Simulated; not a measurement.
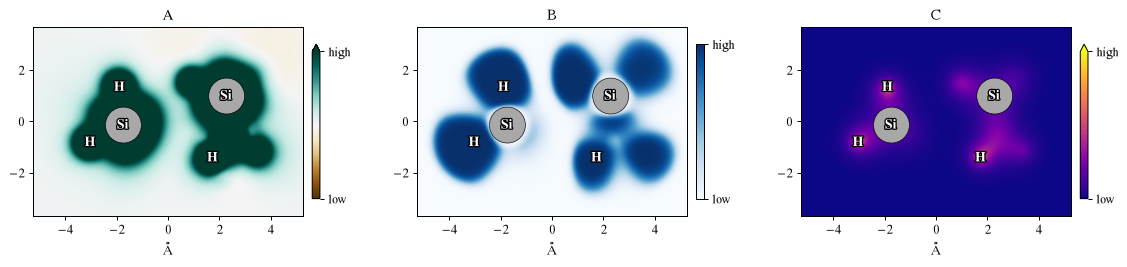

CH6Si···ClH3Si: 3 fields on the plane of atoms H8, Si6 and H10, with unlabelled colour scales. Grey discs cover the atomic cores.

The reactant side of a reaction path; geometry: PBE0-D4/def2-TZVP.

These are results of RKS PBE0-D4/def2-TZVPP, not measurements.

```xyz
13

Si   -0.9781    1.3923    0.4938
C    -0.8608    0.9929   -1.3289
H    -0.7352    0.1769    1.3200
H    -2.3364    1.9005    0.8305
H     0.0177    2.4255    0.8826
Si    1.4101   -2.0329    0.6112
Cl    2.4759   -0.3182    0.2193
H     0.9745   -2.0072    2.0248
H     0.2428   -2.0767   -0.2984
H     2.3003   -3.1902    0.3624
H    -1.5805    0.2188   -1.6042
H    -1.0705    1.8799   -1.9309
H     0.1402    0.6382   -1.5822
```

> Which field does each panel show? The fields are: electron density, electron localisation function and electrostatic potential.

Panel A: electrostatic potential (strongly positive close to the atoms and fading to about zero outside). Panel B: electron localisation function. Panel C: electron density.

The PBE0-D4/def2-TZVPP run behind this (13 atoms in its input) took 1.8 s (wall time) on 8 threads of Arm Neoverse V2. The command was `dft run in.yaml --threads 8 --pin off --events-out ev --progress --plain --max-ram 19148MiB`. The host was shared, so the time is rough. The program was a development build.
